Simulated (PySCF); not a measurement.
```xyz
21

C    -1.8968    1.8423    0.4143
C    -1.6410    0.3440    0.4333
O    -0.3747    0.0994   -0.1395
C     0.2004   -1.1840    0.1044
C    -0.4713   -2.2951   -0.6904
Si    2.0228   -0.8209   -0.3800
Si    2.0662    1.4447   -0.0272
F     3.5969    1.9515   -0.0638
F     1.7137    1.8180    1.4962
H    -1.8883    2.2056   -0.6095
H    -2.8618    2.0608    0.8633
H    -1.1168    2.3527    0.9724
H    -1.6547   -0.0304    1.4682
H    -2.4222   -0.1830   -0.1336
H     0.1074   -1.4149    1.1776
H    -1.4910   -2.4748   -0.3521
H    -0.4961   -2.0312   -1.7449
H     0.0967   -3.2142   -0.5748
H     2.2260   -1.1845   -1.7908
H     2.9166   -1.7086    0.3853
H     1.3588    2.4395   -0.8089
```

Geometry: GFN2-xTB.

Method: PBE0/pcSseg-1, SCF density, gas phase, non-relativistic (PySCF).

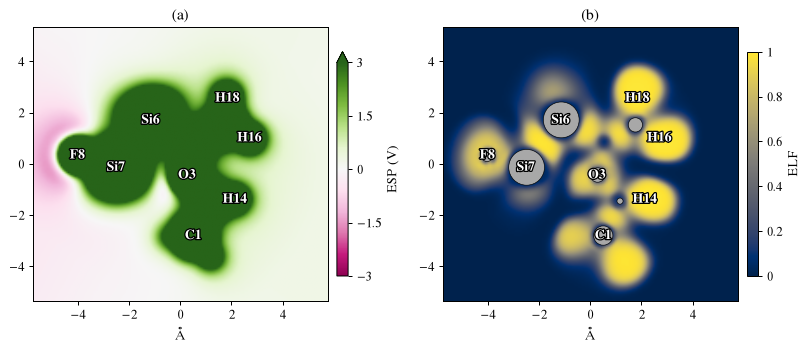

C4H12F2OSi2. (a) molecular electrostatic potential; (b) ELF on the plane of atoms Si6, Si7 and F8. Grey discs cover the atomic cores in the ELF map.

> Interpret the plot.

- The plane passes through C, O, Si, F and H nuclei.
- Si–F (1.61 Å): the ELF peaks at about 0.85 in the valence shell of F, 0.6 Å from its nucleus, and is about 0.45 at the midpoint.
- Si–Si (2.29 Å): the ELF peaks at about 1 between the atoms; a shared electron pair.
- The ELF also peaks beside F8, away from the bonds: lone-pair regions.
- Outside the dense part of the molecule the potential is most negative (−1.5 V) near F8.

Timing: the PBE0/pcSseg-1 NMR shielding run behind this (21 atoms in its input) took 61 s of wall time on one thread of Arm Neoverse V2, with a peak memory of 1.1 GiB. The host was shared, so the time is rough.
